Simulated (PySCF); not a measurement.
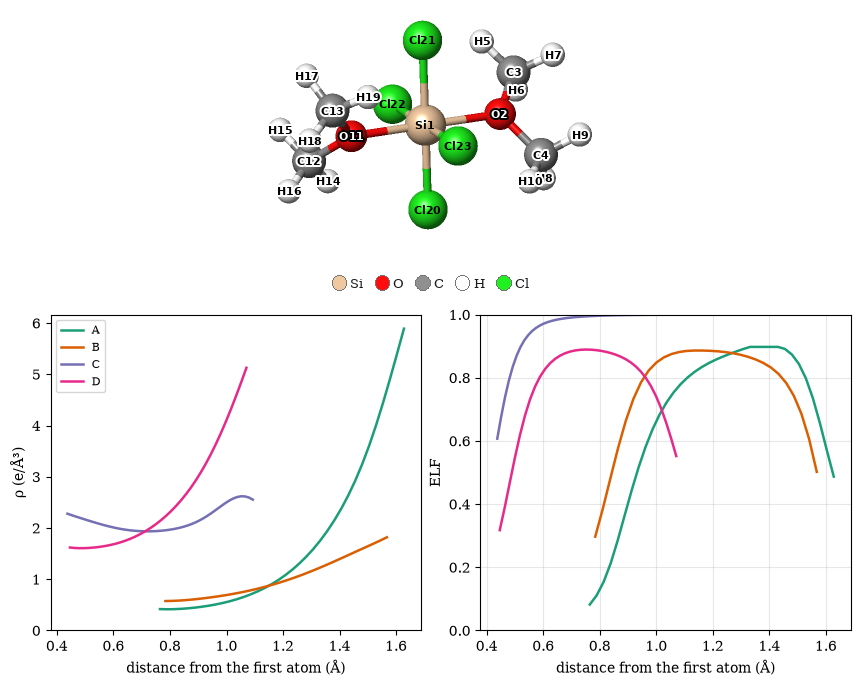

C4H12Cl4O2Si (trans-Si(OMe2)2Cl4). Electron density and ELF along straight lines between neighbouring atoms. The curves leave out the atomic cores. The structure is drawn too.

Geometry: PBE0-D3(BJ)/def2-SVP.

The calculation used PBE0/pcSseg-1, SCF density, gas phase, non-relativistic in PySCF.

Input file:

```
{"job": {"kind": "nmr", "xc": "PBE0", "basis": "pcSseg-1"}, "charge": 0, "multiplicity": 1}
Si    -0.012245    -0.066981     0.002623
O      0.226384    -0.102553     1.961808
C     -0.425027     0.826804     2.828688
C      1.310117    -0.791025     2.586617
H     -1.288462     1.230074     2.292926
H      0.269933     1.636212     3.095931
H     -0.757221     0.284078     3.725489
H      2.127709    -0.086647     2.797707
H      0.935673    -1.246260     3.514786
H      1.648187    -1.569586     1.897268
O     -0.256063    -0.077513    -1.955173
C      0.362452     0.874548    -2.819965
C     -1.266554    -0.851156    -2.601159
H      1.147304     1.379953    -2.251432
H     -0.387653     1.602245    -3.163165
H      0.801086     0.335384    -3.672365
H     -2.109391    -0.200942    -2.877639
H     -0.825555    -1.319252    -3.493250
H     -1.595866    -1.620844    -1.898081
Cl     2.130769     0.017290    -0.285043
Cl    -2.155208    -0.134531     0.289735
Cl    -0.084803     2.098001     0.021333
Cl     0.061713    -2.227667    -0.019368
```

Command:

```sh
OMP_NUM_THREADS=2 python probes_run.py task.json out
```

Q: Which curve belongs to which contact (C–H, C–O, Si–Cl and Si–O)? The first atom named is at distance zero.

A: Curve A: Si–O (1.97 Å): ρ is about 0.54 e/Å³ halfway, with its minimum of 0.41 e/Å³ about 0.8 Å from Si; the ELF peaks at about 0.90 in the valence shell of O, 0.6 Å from its nucleus, and is about 0.65 at the midpoint. Curve B: Si–Cl (2.16 Å): ρ is about 0.78 e/Å³ halfway; the ELF peaks at about 0.90 between the atoms; a shared but strongly polarised pair. Curve C: C–H (1.09 Å): the density is about 2.1 e/Å³ at the midpoint; the ELF climbs to about 1 towards the hydrogen, as it does in any bond to H; a covalent bond by its length. Curve D: C–O (1.43 Å): ρ is about 1.9 e/Å³ halfway, with its minimum of 1.6 e/Å³ about 0.5 Å from C; the ELF peaks at about 0.90 between the atoms, as expected for a polar covalent bond.

Run time: the PBE0/pcSseg-1 NMR shielding run behind this (23 atoms in its input) took 91 s of wall time on 2 threads of Intel Xeon Platinum 8259CL, with a peak memory of 2.3 GiB. The host was shared, so the time is rough.
